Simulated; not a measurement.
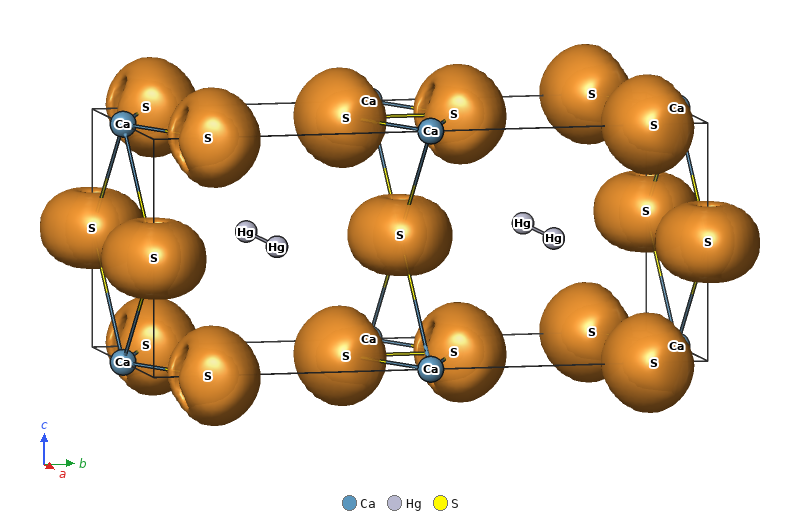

CaHg2S3. Isosurface of the ELF at 0.75 (orange), seen slightly off an axis. Core shells and regions of very low density are left out. Sticks mark near contacts.

Space group Cmmm; a cell that goes back to a database of computed crystals (as listed there, or changed since), not necessarily the ambient phase; started from the CeAl2Cu3-65 prototype, which need not be the ambient phase.

The calculation used an electronic-structure code, DFT, PBEsol, plane waves, PAW.

In a PAW calculation such maps are meaningful between the atoms, not at the nuclei.

### What do the ELF domains correspond to?

The surface consists of six regions wrapped around S (the valence shell of each), counted in one cell of 12 atoms. Regions shared between cells count once.

Values along some short contacts:
S–S (2.23 Å): the ELF peaks at about 0.75 between the atoms. Hg–Hg (2.60 Å): the ELF is about 0.30 at the midpoint; no localised pair shows between them.

Time and hardware: a run of the PBEsol relaxation behind this (6 atoms in its input) took 2.5 min (wall time) on 2 threads of Arm Neoverse N1, with a peak memory of 0.52 GiB. The host was shared, so the time is rough. The program was a development build.
